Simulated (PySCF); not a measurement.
**C6H8FOSi (doublet): density, localisation and related maps**

```xyz
17

C     2.7212   -0.2900   -0.7808
C     1.8600   -0.4052    0.0450
C     0.7928   -0.5489    1.0058
C    -0.2999   -1.4712    0.6178
O    -0.9457   -1.4254   -0.5835
C    -0.9097   -0.2011   -1.2716
C    -1.3606    0.9628   -0.3844
F    -1.2078    2.1337   -1.1120
Si   -0.2923    1.0307    1.2184
H     3.4866   -0.1944   -1.4918
H     1.2105   -0.8716    1.9594
H    -0.4675   -2.4083    1.1179
H    -1.5744   -0.3272   -2.1310
H     0.1043    0.0148   -1.6351
H    -2.4341    0.8814   -0.1823
H    -1.1278    0.8311    2.4013
H     0.4377    2.3011    1.1970
```

Geometry: GFN2-xTB.

All numbers below come from PySCF, UKS B3LYP, pcH-1 on C F H O Si, non-relativistic, mean-field spin-orbit, GIAO.

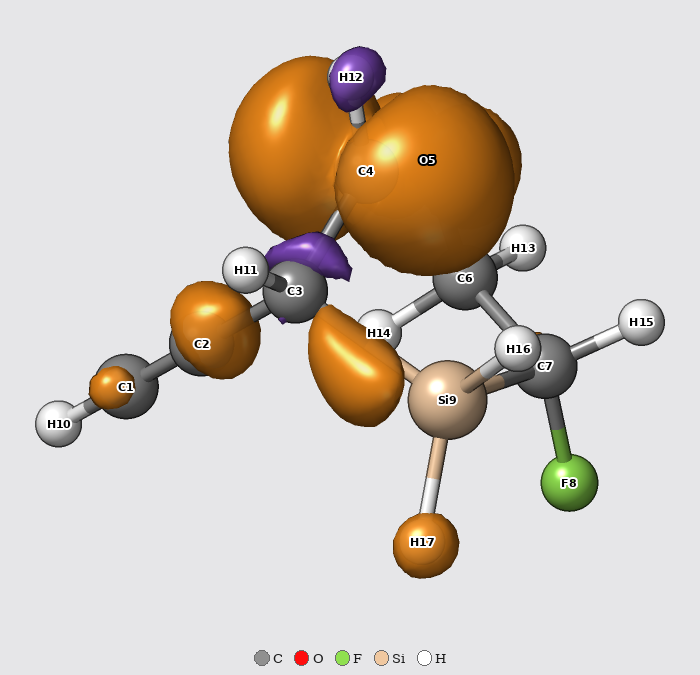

Figure 1. Isosurfaces of the spin density at +0.02 (orange) and −0.02 e/Å³ (purple), seen from one side.

Question: Describe the spin distribution.

Answer: The unpaired spin (1 electron) lies mostly on C4 (about 0.6) and O5 (about 0.2), in electrons by Hirshfeld's partition.

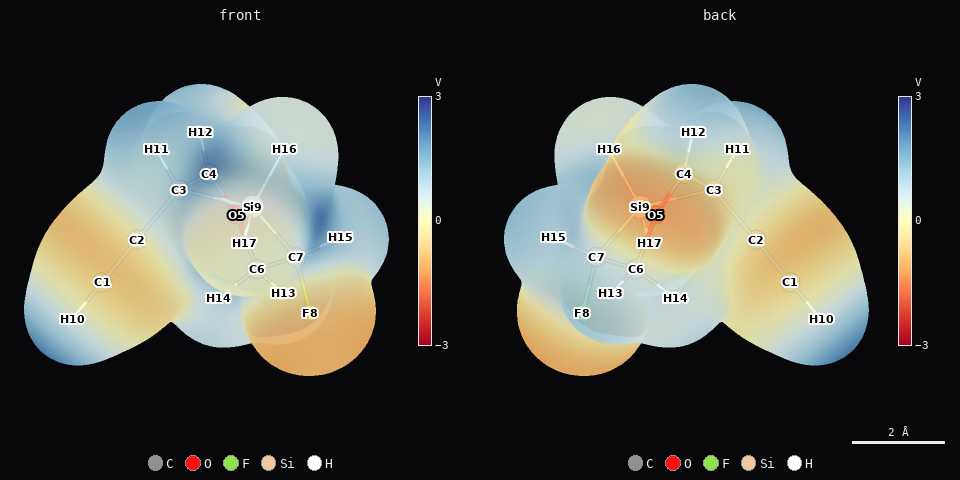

Figure 2. The molecular electrostatic potential painted on the density surface at 0.004 e/bohr³, seen from the front and from behind; the colour scale runs from red (negative) to blue (positive).

Question: Which sites attract a positive test charge, and which a negative one?

Answer: A positive charge is drawn to the negative regions and a negative charge to the positive ones. The most negative region (about −1.3 V) lies over O5, the most positive (about +2.2 V) over Si9 and H10. O5 is a likely acceptor of a hydrogen bond.

Timing: the PySCF run behind this (17 atoms in its input) took 2.5 min (wall time) on one thread of Arm Neoverse V1, with a peak memory of 1.1 GiB. The host was shared, so the time is rough.
